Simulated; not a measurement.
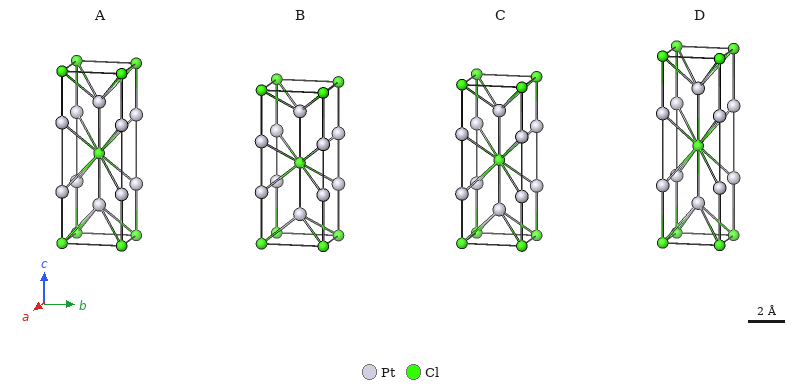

4 geometries from one relaxation of solid Pt2Cl (built on the MoSi2 (C11b)_139 type) (coarse preliminary run), in shuffled order. Style: ball-and-stick. Shown: the conventional cell (2 times the calculation's cell), slightly off an axis. Lengths and directions refer to the drawn axes.

Case: MoSi2 (C11b) type (I4/mmm, No. 139).

All numbers below come from an electronic-structure code, DFT PBE, scalar-relativistic, plane waves, PAW. Set-up: plane-wave cutoff 420 eV; k-point mesh 6 × 6 × 6; occupations gaussian; smearing width 0.1 eV; no spin polarisation; cell and atoms relaxed; force threshold 0.04 eV/Å; at most 70 steps.

Question: Put them in the order of the run, from the start to the converged end.

Answer: B, C, A, D. They are steps 0, 3, 6, 14, at +0.624 eV per cell of the calculation, +0.233 eV per cell of the calculation, +84.0 meV per cell of the calculation relative to the last. The energy falls by 0.624 eV per cell of the calculation in 12 accepted moves (14 points after the start). The largest force component goes from 1.1 to 0.0043 eV/Å. Pressure: −8.60 GPa at the start and −0.01 GPa at the end. The SCF was repeated twice at an unchanged geometry on a basis and grid sized afresh for the cell, which shifted the energy by 20.3 meV per cell of the calculation at most. The largest moves relative to the cell, 0.29 Å, are those of Pt atoms. Cl stays in place. Cell: a = b 3.538 → 3.262 Å (−7.8 %), c 8.679 → 10.550 Å (+21.6 %). Volume +3.4 %. Among the contacts that change: Cl–Pt 2.907 → 3.240 Å, Pt–Pt 2.904 → 2.603 Å, Cl–Pt 2.883 → 3.076 Å. The space group stays I4/mmm (No. 139). The run took 31 s on 1 thread of Arm Neoverse V2 (shared host), peak memory 0.33 GiB.
